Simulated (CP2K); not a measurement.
**CH5Si (SMILES C[SiH2]): PM3**

Aim: the energy change on altering one bond length of CH5Si at PM3, from 2 runs. 

The results are computed with CP2K 2026.2.

### 1 The structure to begin with

CH5Si: 7 atoms, total charge 0, spin state doublet. SMILES: `C[SiH2]`. The coordinates come from a PBE0-D4/def2-TZVP relaxation.

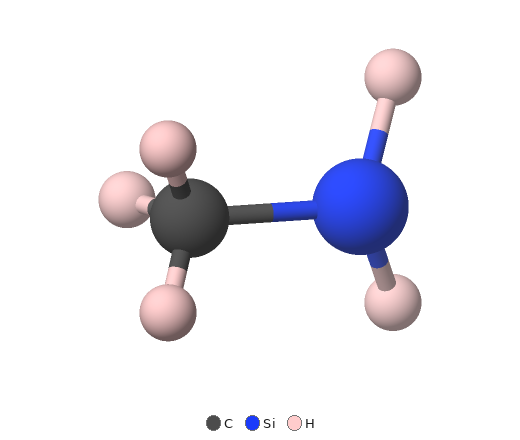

The structure, seen from a chosen angle (carbon dark grey, silicon blue, hydrogen pink).

### 2 Energy and forces at PM3

molecule.inp

```
&GLOBAL
   PROJECT molecule
   RUN_TYPE ENERGY_FORCE
   PRINT_LEVEL MEDIUM
&END
&FORCE_EVAL
   METHOD QUICKSTEP
   &DFT
      MULTIPLICITY 2
      SPIN_POLARIZED T
      &QS
         METHOD PM3
         EPS_DEFAULT 1.0E-10
         &SE
            &COULOMB
               CUTOFF [angstrom] 50
               RC_RANGE [angstrom] 0
            &END
            &EXCHANGE
               CUTOFF [angstrom] 50
               RC_RANGE [angstrom] 0
            &END
         &END
      &END
      ! isolated system
      &POISSON
         PERIODIC NONE
         POISSON_SOLVER ANALYTIC
      &END
      &SCF
         SCF_GUESS ATOMIC
         EPS_SCF 1.0E-07
         MAX_SCF 40
         &OT
            MINIMIZER DIIS
            PRECONDITIONER FULL_SINGLE_INVERSE
         &END
         &OUTER_SCF
            EPS_SCF 1.0E-07
            MAX_SCF 8
         &END
      &END
      &PRINT
         &MOMENTS
            PERIODIC F
            REFERENCE COM
            MAX_MOMENT 1
         &END
         &MO_CUBES
            NLUMO 5
            NHOMO -1
            WRITE_CUBE F
         &END
         &HIRSHFELD OFF
         &END
      &END
   &END
   &SUBSYS
      &CELL
         ABC 12.5 13.2 11.6
         PERIODIC NONE
      &END
      &COORD
         C     -0.122600    -0.803200     0.095200
         Si     0.176200     1.034800     0.314000
         H     -0.204800    -1.054900    -0.966600
         H      0.699200    -1.383300     0.519500
         H     -1.047100    -1.107700     0.589500
         H     -0.951500     1.846400    -0.225700
         H      1.450600     1.468000    -0.326000
      &END
      &TOPOLOGY
         &CENTER_COORDINATES
         &END
      &END
   &END
   &PRINT
      &FORCES ON
      &END
   &END
&END
```

Started as:

```
$ OMP_NUM_THREADS=1 cp2k.psmp -i molecule.inp > molecule.out 2>&1
```

Output (excerpt; [...] marks lines left out):

```text
CP2K| version string:                                       CP2K version 2026.2
[...]
 GLOBAL| Method name                                                        CP2K
[...]
 GLOBAL| Run type                                                   ENERGY_FORCE
[...]
                             - Atoms:                                          7
[...]
                             - Spherical basis functions:                     13
[...]
 Number of electrons:                                                          7
[...]
     1 OT DIIS     0.80E-01    0.0     0.21770744        -7.3504860888 -7.35E+00
[...]
    35 OT DIIS     0.80E-01    0.0     0.00000009        -9.8045383954 -5.95E-13
  *** SCF run converged in    35 steps ***
  Core-core repulsion energy [eV]:                            402.38965967733441
  Core Hamiltonian energy [eV]:                              -375.45141468145397
  Two-electron integral energy [eV]:                         -587.46660561702902
  Electronic energy [eV]:                                    -669.18471748996853
  Total energy [eV]:                                         -266.79505781263407
  Atomic reference energy [eV]:                               267.79224397280984
  Heat of formation [kcal/mol]:                                22.99566096598367
[...]
 SE_DIPOLE| Moment [Debye]          0.10988822       0.62812177       0.26643474
 SE_DIPOLE| Derivative [a.u.]       0.00000000       0.00000000       0.00000000
 *** WARNING in qs_scf_post_se.F:140 :: Printing of MO cube files not ***
 *** implemented for Semi-Empirical method.                           ***
 ENERGY| Total FORCE_EVAL ( QS ) energy [hartree]             -9.804538395365741
 FORCES| Atomic forces [hartree/bohr]
 FORCES|   Atom     x               y               z               |f|
 FORCES|      1  2.23323641E-03  1.31200484E-02  3.08416052E-03   1.36614443E-02
 FORCES|      2 -1.75313419E-03 -8.79259246E-03 -8.23241700E-03   1.21719288E-02
 FORCES|      3 -2.35636507E-04 -1.35082250E-03 -4.37971145E-04   1.43946681E-03
 FORCES|      4  3.65125516E-04 -1.81876676E-03  1.37809235E-04   1.86016681E-03
 FORCES|      5 -9.27272775E-04 -1.63713668E-03  2.00693215E-04   1.89217575E-03
 FORCES|      6 -3.25871305E-05  2.66378596E-04  2.63662360E-03   2.65024593E-03
 FORCES|      7  3.50268683E-04  2.12891420E-04  2.61110158E-03   2.64307820E-03
 FORCES| Sum    -2.22044605E-16  0.00000000E+00  6.93889390E-18
 FORCES| Total atomic force                                       2.22152999E-16
[...]
```

Run time: 1.2 s. Hardware: 1 thread of Arm Neoverse V1, shared host.

### 3 The distorted shape

qs.inp

```
&GLOBAL
  PROJECT_NAME qs
  RUN_TYPE ENERGY_FORCE
  PRINT_LEVEL MEDIUM
&END GLOBAL

&FORCE_EVAL
  METHOD Quickstep
  &DFT
    MULTIPLICITY 2
    UNRESTRICTED_KOHN_SHAM T
    ! Quickstep
    &QS
      METHOD PM3
      EPS_DEFAULT 1.0E-10
      &SE
        &COULOMB
          CUTOFF [angstrom] 50
          RC_RANGE [angstrom] 0
        &END COULOMB
        &EXCHANGE
          CUTOFF [angstrom] 50
          RC_RANGE [angstrom] 0
        &END EXCHANGE
      &END SE
    &END QS
    &POISSON
      PERIODIC NONE
      POISSON_SOLVER ANALYTIC
    &END POISSON
    ! self-consistent field
    &SCF
      SCF_GUESS ATOMIC
      EPS_SCF 1.0E-07
      MAX_SCF 40
      &OT
        MINIMIZER DIIS
        PRECONDITIONER FULL_SINGLE_INVERSE
      &END OT
      &OUTER_SCF
        EPS_SCF 1.0E-07
        MAX_SCF 8
      &END OUTER_SCF
    &END SCF
    ! extra output
    &PRINT
      &MOMENTS
        PERIODIC F
        REFERENCE COM
        MAX_MOMENT 1
      &END MOMENTS
      &MO_CUBES
        NLUMO 5
        NHOMO -1
        WRITE_CUBE F
      &END MO_CUBES
      &HIRSHFELD OFF
      &END HIRSHFELD
    &END PRINT
  &END DFT
  &SUBSYS
    &CELL
      ABC 12.5 13.2 11.8
      PERIODIC NONE
    &END CELL
    &COORD
      C     -0.106158    -0.752855     0.307579
      Si     0.192642     1.085145     0.526379
      H     -0.204800    -1.054900    -0.966600
      H      0.715642    -1.332955     0.731879
      H     -1.030658    -1.057355     0.801879
      H     -0.935058     1.896745    -0.013321
      H      1.467042     1.518345    -0.113621
    &END COORD
    &TOPOLOGY
      &CENTER_COORDINATES
      &END CENTER_COORDINATES
    &END TOPOLOGY
  &END SUBSYS
  &PRINT
    &FORCES ON
    &END FORCES
  &END PRINT
&END FORCE_EVAL
```

Started as:

```
$ OMP_NUM_THREADS=1 cp2k.psmp -i qs.inp > qs.out 2>&1
```

Output (excerpt; [...] marks lines left out):

```text
CP2K| version string:                                       CP2K version 2026.2
[...]
 GLOBAL| Method name                                                        CP2K
[...]
 GLOBAL| Run type                                                   ENERGY_FORCE
[...]
                             - Atoms:                                          7
[...]
                             - Spherical basis functions:                     13
[...]
 Number of electrons:                                                          7
[...]
     1 OT DIIS     0.80E-01    0.0     0.21407045        -7.3945196928 -7.39E+00
[...]
    39 OT DIIS     0.80E-01    0.0     0.00000009        -9.7845044924 -1.69E-13
  *** SCF run converged in    39 steps ***
  Core-core repulsion energy [eV]:                            395.36393159209342
  Core Hamiltonian energy [eV]:                              -373.72478042157701
  Two-electron integral energy [eV]:                         -575.77811751858121
  Electronic energy [eV]:                                    -661.61383918086767
  Total energy [eV]:                                         -266.24990758877419
  Atomic reference energy [eV]:                               267.79224397280984
  Heat of formation [kcal/mol]:                                35.56712477490907
[...]
 SE_DIPOLE| Moment [Debye]          0.11408222       0.65057133       0.28230489
 SE_DIPOLE| Derivative [a.u.]       0.00000000       0.00000000       0.00000000
[...]
 ENERGY| Total FORCE_EVAL ( QS ) energy [hartree]             -9.784504492395975
 FORCES| Atomic forces [hartree/bohr]
 FORCES|   Atom     x               y               z               |f|
 FORCES|      1 -2.52592738E-03 -6.34365507E-04 -6.16119901E-02   6.16670094E-02
 FORCES|      2 -2.64464758E-03 -1.35667185E-02 -1.16858405E-02   1.80999690E-02
 FORCES|      3  5.84205370E-03  1.76434731E-02  7.65139625E-02   7.87388608E-02
 FORCES|      4 -1.08212806E-03 -1.94203798E-03 -4.27843693E-03   4.82156979E-03
 FORCES|      5  6.16628824E-05 -2.14511067E-03 -4.31072418E-03   4.81535514E-03
 FORCES|      6 -1.70469671E-05  3.48736112E-04  2.69878543E-03   2.72127732E-03
 FORCES|      7  3.66033409E-04  2.96023452E-04  2.67424370E-03   2.71536180E-03
 FORCES| Sum    -6.93889390E-18 -5.55111512E-17  1.66533454E-16
 FORCES| Total atomic force                                       1.75678762E-16
[...]
```

It took 1.4 s on 1 thread of Arm Neoverse V1, shared host.

### 4 What came out

Level: PM3.

| quantity | value |
| --- | --- |
| first shape: total energy | -9.80454 Eh |
| first shape: dipole moment | 0.69 D |
| first shape: heat of formation at this unrelaxed shape | 23.0 kcal/mol |
| first shape: largest force on an atom | 0.702 eV/Å |
| distorted shape: total energy | -9.78450 Eh |
| distorted shape: dipole moment | 0.72 D |
| distorted shape: heat of formation at this unrelaxed shape | 35.6 kcal/mol |
| distorted shape: largest force on an atom | 4.049 eV/Å |
| energy change with the C1–H3 bond stretched from 1.094 to 1.313 Å | 0.545 eV |

What this shows: With the C1–H3 bond stretched from 1.094 to 1.313 Å the energy rises by 0.55 eV (12.6 kcal/mol). The first shape isn't relaxed at this level, so the change isn't measured from a minimum. The largest force (first shape) is 0.70 eV/Å: the shape isn't a stationary point for this species at this level.
